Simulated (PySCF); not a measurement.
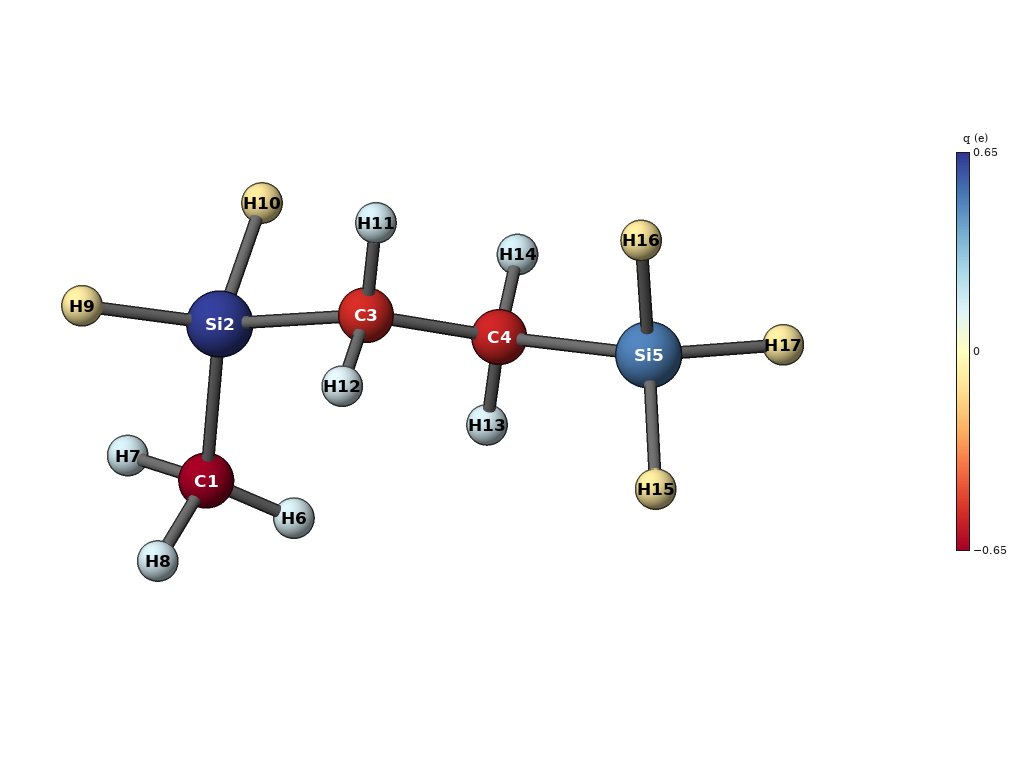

Atoms are coloured by their Mulliken charges. Geometry: a distorted geometry made from a computed GFN2-xTB structure, not a minimum. Level of theory: PBE0/pcSseg-1, gas phase (PySCF 2.14.0).

Which atom carries the highest charge (most positive or least negative)?

Si2 (0.63 e).

And the lowest?

C1 (−0.65 e).

Give the Mulliken charges atom by atom.

```json
{"atom": "C1", "value (e)": "−0.65"}
{"atom": "Si2", "value (e)": "0.63"}
{"atom": "C3", "value (e)": "−0.52"}
{"atom": "C4", "value (e)": "−0.54"}
{"atom": "Si5", "value (e)": "0.49"}
{"atom": "H6", "value (e)": "0.15"}
{"atom": "H7", "value (e)": "0.15"}
{"atom": "H8", "value (e)": "0.15"}
{"atom": "H9", "value (e)": "−0.08"}
{"atom": "H10", "value (e)": "−0.10"}
{"atom": "H11", "value (e)": "0.15"}
{"atom": "H12", "value (e)": "0.13"}
{"atom": "H13", "value (e)": "0.15"}
{"atom": "H14", "value (e)": "0.16"}
{"atom": "H15", "value (e)": "−0.08"}
{"atom": "H16", "value (e)": "−0.09"}
{"atom": "H17", "value (e)": "−0.08"}
```

Mulliken values depend strongly on the basis set and can even reverse the polarity of a bond.

The PBE0/pcSseg-1 NMR shielding run behind this (17 atoms in its input) took 24 s of wall time on one thread (processor not recorded).
